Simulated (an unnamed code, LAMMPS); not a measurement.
## Amorphous Si0.40C0.60 (202 atoms): a reference run and its variants

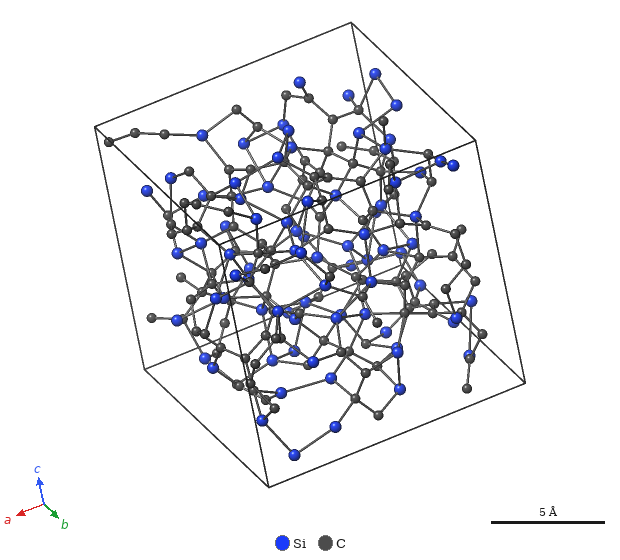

The cell (silicon blue, carbon dark grey). Some periodic images of atoms are drawn too.

Density of this cell: 2.88 g/cm³. The cell holds 202 atoms: 81 Si and 121 C. Its edges and angles: a = 12.910 Å, b = 12.910 Å, c = 12.910 Å, α = 90.0°, β = 90.0°, γ = 90.0°. 202 atoms (81 Si, 121 C) placed at random at 2.88 g/cm³, melted at 4500 K for 10 ps at fixed volume with the Erhart-Albe potential (Erhart and Albe, Phys. Rev. B 71, 035211 (2005)). Quenched from 4500 K to 700 K at 100 K/ps and fixed volume, held 5 ps, then minimised at fixed cell.

Geometry: as built.

Reference run: Kohn-Sham DFT, PBE, PAW (set soft_2), plane waves (unnamed code), cutoff 420 eV, Γ point, fermi-dirac smearing of 0.05 eV.

```
r.m.s. force component                           : 0.8309 eV/Å
pressure                                         : 4.468 GPa
spacing of highest filled and lowest empty level : 0.0224 eV
SCF cycles                                       : 10
time                                             : 78 s on 4 threads of Arm Neoverse V1, shared host
```

In doubt: the hybrid run may have settled on a false gap or state (in some of the runs), so the values of those runs are not to be relied on.

Q: Estimate how much each variant changes the results, and its time and memory.
- functional HSE06
- functional r2SCAN (500 eV)
- functional LDA
- functional PBEsol
- crystal.symmetry.detect = false

Each row is set against the plane-wave reference (Kohn-Sham DFT, PBE, PAW (set soft_2), plane waves; r.m.s. force component 0.831 eV/Å). Times are for 4 threads of Arm Neoverse V1, shared host. The reference's time includes grids, which some other runs skip.

```csv
run,"Δ force, r.m.s. (meV/Å)",share of r.m.s. force (%),Δ pressure (GPa),cycles,time,host memory (GiB)
reference,-,-,-,10,78 s,3.3
functional HSE06,168,20.2,-4.22,30,26 min,11
functional r2SCAN (500 eV),109,13.1,-2.09,13,2.7 min,6.3
functional LDA,97.9,11.8,-7.20,10,70 s,3.1
functional PBEsol,46.8,5.63,-3.43,10,73 s,3.4
crystal.symmetry.detect = false,0,1.0e-4,0,10,72 s,3.4
```

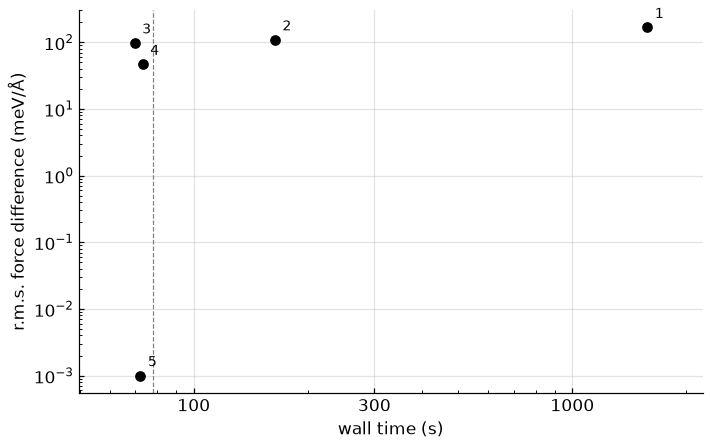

Force difference from the reference against wall time; the dashed line marks the reference's time. Points: 1 functional HSE06; 2 functional r2SCAN (500 eV); 3 functional LDA; 4 functional PBEsol; 5 crystal.symmetry.detect = false.

Among the changes of functional, dispersion, potentials or spin set against this reference that can be judged, functional r2SCAN (500 eV) moves the forces most, by 109 meV/Å r.m.s. (13 %). Left aside, for changing more than the model or being in doubt: functional HSE06 (168 meV/Å). The setting crystal.symmetry.detect = false changes forces by 0 meV/Å r.m.s. 

[Logs are printed without paths, hosts, clocks, repeated set-up lines and the standing remarks that a program may print on its own settings, such as how far it seeks lower states.]

[Hosts, paths, dates, database ids (printed as entryN), source tags and the programs' standing remarks are cut or masked in the printed files.]
